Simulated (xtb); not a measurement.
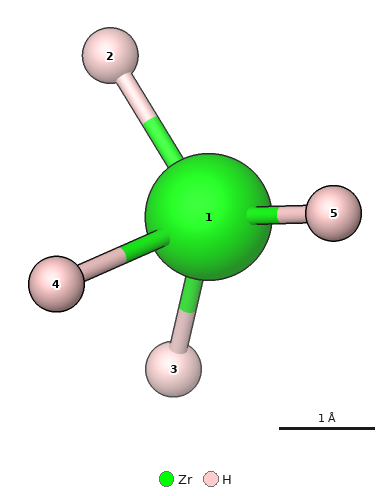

Fig. 1: The structure as given in the input (ball-and-stick view, seen at a tilt; atoms are numbered from 1 in the order of the input). Sticks mark near contacts.

**Run report: ZrH₄, energy and gradient calculation**

ZrH₄, multiplicity 3, SMILES [H][Zr]([H])([H])[H], computed with GFN1-xTB (xtb 6.7.1).

The geometry comes from this level: RDKit embedding + UFF.

## The input
```python
import subprocess
from rdkit import Chem
from rdkit.Chem import AllChem

m = Chem.AddHs(Chem.MolFromSmiles("[H][Zr]([H])([H])[H]"))
AllChem.EmbedMolecule(m, randomSeed=688)
AllChem.UFFOptimizeMolecule(m)
Chem.MolToXYZFile(m, "mol.xyz")
run = subprocess.run(["xtb", "--grad", "-I", "detailed.inp", "--gfn", "1", "--uhf", "2", "--", "mol.xyz"], capture_output=True, text=True)
print(run.stdout)
```

## File detailed.inp
```
$scc
   broydamp=0.05
$end
```

## File mol.xyz
```
5

Zr    -0.080363    0.036288   -0.391110
H     -1.331002   -1.603632   -0.159271
H      1.882496   -0.508941   -0.627765
H      0.264736    0.306871    1.806052
H     -0.735867    1.769413   -0.627905
```

Machine: 1 thread of Intel Xeon (Sapphire Rapids), 360 GiB of memory available, shared host.

Command:
```bash
python calc.py
```

## Output
```
* xtb version 6.7.1
   ID    Z sym.   atoms
    1   40 Zr     1
    2    1 H      2-5

           -------------------------------------------------
          |                Calculation Setup                |
           -------------------------------------------------

          program call               : xtb --grad -I detailed.inp --gfn 1 --uhf 2 -- mol.xyz
          coordinate file            : mol.xyz
          omp threads                :                     1

molecular fragmentation (1/2 indicates fragments):
11112
# atoms in fragment 1/2:     4     1
 fragment masses (1/2) :       94.25        1.01
CMA distance (Bohr)    :   3.579
constraining FC (au)   :  0.0500

           -------------------------------------------------
          |                 G F N 1 - x T B                 |
           -------------------------------------------------

      * Hamiltonian:
        H0-scaling (s, p, d)           1.850000    2.250000    2.000000
        zeta-weighting                 0.000000
      * Dispersion:
        s8                             2.400000
        a1                             0.630000
        a2                             5.000000
        s9                             0.000000
      * Repulsion:
        kExp                           1.500000
        rExp                           1.000000
      * Coulomb:
        alpha                          2.000000
        third order                    atomic
        anisotropic                    false
      * Halogen bond correction:
        rad-scale                      1.300000
        damping                        0.440000

          ...................................................
          :                      SETUP                      :
          :.................................................:
          :  # basis functions                  18          :
          :  # atomic orbitals                  17          :
          :  # shells                           11          :
          :  # electrons                         8          :
          :  # halogen bonds                     0          :
          :  max. iterations                   250          :
          :  Hamiltonian                  GFN1-xTB          :
          :  restarted?                      false          :
          :  GBSA solvation                  false          :
          :  PC potential                    false          :
          :  electronic temp.          300.0000000     K    :
          :  accuracy                    1.0000000          :
          :  -> integral cutoff          0.2500000E+02      :
          :  -> integral neglect         0.1000000E-07      :
          :  -> SCF convergence          0.1000000E-05 Eh   :
          :  -> wf. convergence          0.2000000E-04 e    :
          :  Broyden damping             0.0500000          :
          :  net charge                          0          :
          :  unpaired electrons                  2          :
          ...................................................

 iter      E             dE          RMSdq      gap      omega  full diag
   1     -3.4707706 -0.347077E+01  0.909E+00    0.00       0.0  T
   2     -3.4735044 -0.273384E-02  0.865E+00    0.00       1.0  T
   3     -3.4062744  0.672300E-01  0.354E+00    0.00       1.0  T
   4     -3.4091807 -0.290628E-02  0.348E+00    0.00       1.0  T
   5     -3.4646429 -0.554622E-01  0.276E+00    0.00       1.0  T
   6     -3.4727980 -0.815510E-02  0.162E+00    0.00       1.0  T
   7     -3.4782754 -0.547747E-02  0.105E+00    0.00       1.0  T
   8     -3.4798699 -0.159446E-02  0.896E-01    0.00       1.0  T
   9     -3.4101959  0.696740E-01  0.329E+00    0.00       1.0  T
  10     -3.4784635 -0.682675E-01  0.895E-01    0.00       1.0  T
  11     -3.4812768 -0.281332E-02  0.469E-01    0.00       1.0  T
  12     -3.4819599 -0.683148E-03  0.311E-01    0.00       1.0  T
  13     -3.4819465  0.134120E-04  0.315E-01    0.00       1.0  T
  14     -3.4824246 -0.478116E-03  0.117E-01    0.00       1.0  T
  15     -3.4823719  0.527769E-04  0.145E-01    0.00       1.0  T
  16     -3.4823771 -0.522673E-05  0.141E-01    0.00       1.0  T
  17     -3.4823384  0.387048E-04  0.152E-01    0.00       1.0  T
  18     -3.4824745 -0.136099E-03  0.275E-02    0.00       1.6  T
  19     -3.4824758 -0.127690E-05  0.164E-02    0.00       2.7  T
  20     -3.4824774 -0.160129E-05  0.474E-03    0.00       9.4  T
  21     -3.4824775 -0.123855E-06  0.131E-03    0.00      34.1  T
  22     -3.4824774  0.542421E-07  0.314E-03    0.00      14.2  T
  23     -3.4824775 -0.621798E-07  0.191E-04    0.00     234.6  T
  24     -3.4824775 -0.227825E-09  0.205E-05    0.00    2178.5  T

   *** convergence criteria satisfied after 24 iterations ***

         #    Occupation            Energy/Eh            Energy/eV
      -------------------------------------------------------------
         1        2.0000           -0.5094839             -13.8638
         2        2.0000           -0.4784629             -13.0196
         3        1.9991           -0.4680534             -12.7364
         4        1.0009           -0.4547076             -12.3732
         5        0.4758           -0.3166804              -8.6173 (HOMO)
         6        0.4747           -0.3166762              -8.6172 (LUMO)
         7        0.0303           -0.3134788              -8.5302
         8        0.0189           -0.3130178              -8.5176
         9        0.0004           -0.3093781              -8.4186
        10                         -0.0983351              -2.6758
       ...                                ...                  ...
        17                          0.6361620              17.3108
      -------------------------------------------------------------
                  HL-Gap            0.0000042 Eh            0.0001 eV
             Fermi-level           -0.3890765 Eh          -10.5873 eV

 transition dipole moment (au) for excitation:           4           5
     X       Y       Z
   0.0600  -0.2725   0.0078  total (au/Debye):    0.279   0.710
 dE (eV)             :    3.756
 oscillator strength :  0.10139E-01

 SCC (total)                   0 d,  0 h,  0 min,  0.004 sec
 SCC setup                      ...        0 min,  0.000 sec (  2.472%)
 Dispersion                     ...        0 min,  0.000 sec (  0.774%)
 classical contributions        ...        0 min,  0.000 sec (  0.407%)
 integral evaluation            ...        0 min,  0.001 sec ( 15.673%)
 iterations                     ...        0 min,  0.002 sec ( 43.991%)
 molecular gradient             ...        0 min,  0.001 sec ( 19.200%)
 printout                       ...        0 min,  0.001 sec ( 17.271%)

         :::::::::::::::::::::::::::::::::::::::::::::::::::::
         ::                     SUMMARY                     ::
         :::::::::::::::::::::::::::::::::::::::::::::::::::::
         :: total energy              -3.479563414286 Eh    ::
         :: gradient norm              0.051132211159 Eh/a0 ::
         :: HOMO-LUMO gap              0.000115589682 eV    ::
         ::.................................................::
         :: SCC energy                -3.482477503182 Eh    ::
         :: -> electrostatic           0.034909486604 Eh    ::
         :: repulsion energy           0.003659595400 Eh    ::
         :: dispersion energy         -0.000745506504 Eh    ::
         :: halogen bond corr.         0.000000000000 Eh    ::
         :: add. restraining           0.000000000000 Eh    ::
         :: total charge               0.000000000000 e     ::
         :::::::::::::::::::::::::::::::::::::::::::::::::::::

           -------------------------------------------------
          |                Property Printout                |
           -------------------------------------------------

    * Orbital Energies and Occupations

         #    Occupation            Energy/Eh            Energy/eV
      -------------------------------------------------------------
         1        2.0000           -0.5094839             -13.8638
         2        2.0000           -0.4784629             -13.0196
         3        1.9991           -0.4680534             -12.7364
         4        1.0009           -0.4547076             -12.3732
         5        0.4758           -0.3166804              -8.6173 (HOMO)
         6        0.4747           -0.3166762              -8.6172 (LUMO)
         7        0.0303           -0.3134788              -8.5302
         8        0.0189           -0.3130178              -8.5176
         9        0.0004           -0.3093781              -8.4186
        10                         -0.0983351              -2.6758
        11                         -0.0794809              -2.1628
        12                         -0.0659189              -1.7937
        13                         -0.0627876              -1.7085
        14                          0.1037884               2.8242
        15                          0.3568175               9.7095
        16                          0.5027481              13.6805
        17                          0.6361620              17.3108
      -------------------------------------------------------------
                  HL-Gap            0.0000042 Eh            0.0001 eV
             Fermi-level           -0.3890765 Eh          -10.5873 eV

  Mulliken/CM5 charges         n(s)   n(p)   n(d)
     1Zr    0.77148  0.75297   0.589  1.583  1.056
     2H    -0.23345 -0.22924   1.233  0.000  0.000
     3H    -0.21461 -0.21013   1.215  0.000  0.000
     4H    -0.08335 -0.08055   1.083  0.000  0.000
     5H    -0.24008 -0.23305   1.240  0.000  0.000

Wiberg/Mayer (AO) data.
largest (>0.10) Wiberg bond orders for each atom

 ---------------------------------------------------------------------------
     #   Z sym  total        # sym  WBO       # sym  WBO       # sym  WBO
 ---------------------------------------------------------------------------
     1  40 Zr   3.031 --     5 H    0.811     2 H    0.802     3 H    0.778
                             4 H    0.640
     2   1 H    0.931 --     1 Zr   0.802
     3   1 H    0.932 --     1 Zr   0.778
     4   1 H    0.867 --     1 Zr   0.640
     5   1 H    0.930 --     1 Zr   0.811
 ---------------------------------------------------------------------------

Topologies differ in total number of bonds
Writing topology from bond orders to xtbtopo.mol

 dipole moment from electron density (au)
     X       Y       Z
  -0.0979   0.1089  -1.1362  total (Debye):    2.912

           -------------------------------------------------
          | TOTAL ENERGY               -3.479563414286 Eh   |
          | GRADIENT NORM               0.051132211159 Eh/α |
          | HOMO-LUMO GAP               0.000115589682 eV   |
           -------------------------------------------------

------------------------------------------------------------------------
------------------------------------------------------------------------
 total:
 *  cpu-time:     0 d,  0 h,  0 min,  0.009 sec
 * ratio c/w:     1.000 speedup
 SCF:
 *  cpu-time:     0 d,  0 h,  0 min,  0.004 sec
 * ratio c/w:     1.000 speedup
```

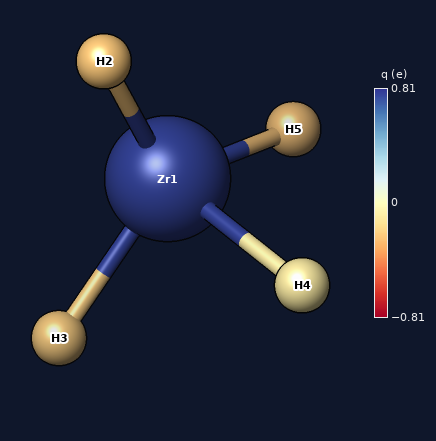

Fig. 2: Mulliken charges, as the colour of each atom (ball-and-stick view, seen at a tilt; atoms are numbered from 1 in the order of the input). By element: Zr +0.77 and H −0.24 to −0.08 e.

## Results in brief

| quantity | value |
| --- | --- |
| outcome | converged |
| electrons treated | 8 |
| total energy | −3.479563 hartree |
| dispersion energy | −0.000746 hartree |
| basis functions | 18 |
| largest force | 1.735 eV/Å |
| dipole moment | 2.91 D |
| peak memory | 0.079 GiB |

## Remarks

Settings chosen away from the usual ones: method = gfn1-xtb; task = gradient; x = {"broyden_damping": 0.05}; partner = multiplicity 3.
